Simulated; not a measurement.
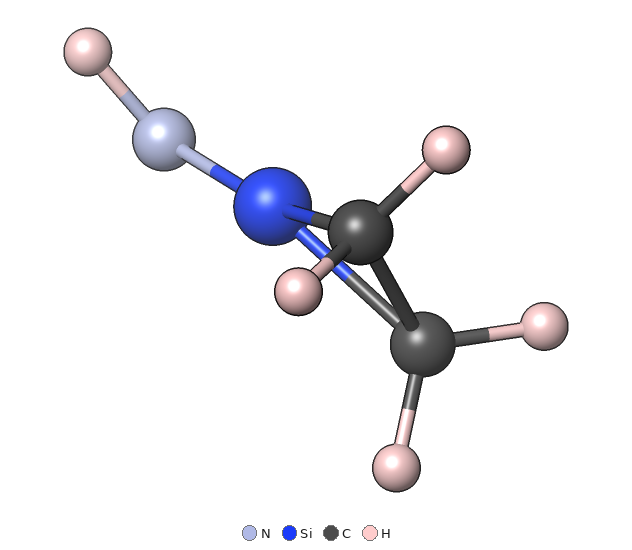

Computed geometry: PBE0-D4/def2-TZVP optimisation. No frequency run is at hand to confirm it as a minimum. Properties computed with RKS PBE0-D4/def2-TZVPP.

Computed properties:

The species is C₂H₅NSi.
- HOMO energy (Kohn–Sham orbital): −7.10 eV
- LUMO energy (Kohn–Sham orbital): −0.90 eV
- HOMO–LUMO gap: 6.20 eV
- dispersion correction: −14.0 kJ/mol

Timing: the PBE0-D4/def2-TZVPP run behind this (9 atoms in its input) took 2.6 s of wall time on 2 threads of Arm Neoverse V2. The host was shared with other jobs. The program was a development build.
